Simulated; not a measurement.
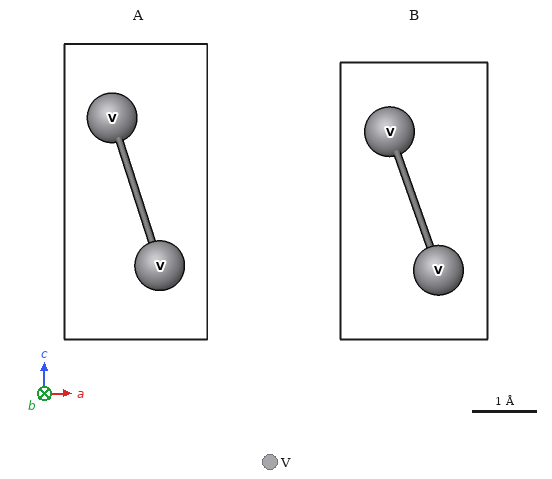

Two geometries of solid V (built on the hcp type) (coarse preliminary run), drawn at one scale. One is the start of a relaxation, the other its converged end. A ball-and-stick model of the cell of the calculation, seen along the b axis.

All numbers below come from DFT PBE, scalar-relativistic, plane waves, PAW. Set-up: plane-wave cutoff 600 eV; k-point mesh 8 × 8 × 4; occupations gaussian; smearing width 0.05 eV; collinear spin; cell and atoms relaxed; force threshold 0.03 eV/Å; at most 60 steps.

### Which geometry has the lower energy?

Structure A is the relaxed one. After 4 accepted moves (6 points after the start) the energy has fallen by 65.3 meV per cell of the calculation. All forces vanish by symmetry, so only the cell relaxes. The pressure goes from 0.74 to −0.22 GPa. The line search rejected the trial step at point 2 of the run. At 1 point the geometry stayed and the basis and grid were re-selected for the new cell (energy shift of 0.1 meV per cell of the calculation at most each time). No atom moves by more than 0.005 Å relative to the cell. The drawn cell changes as follows: a = b 2.690 → 2.614 Å (−2.8 %), c 4.394 → 4.688 Å (+6.7 %); the volume changes by +0.7 %. Among the contacts that change: V–V 2.691 → 2.788 Å, V–V 2.690 → 2.614 Å. The space group stays P6_3/mmc (No. 194). The program noted that the starting moments weren't kept. The run took of the order of 20 core-seconds on a shared host.
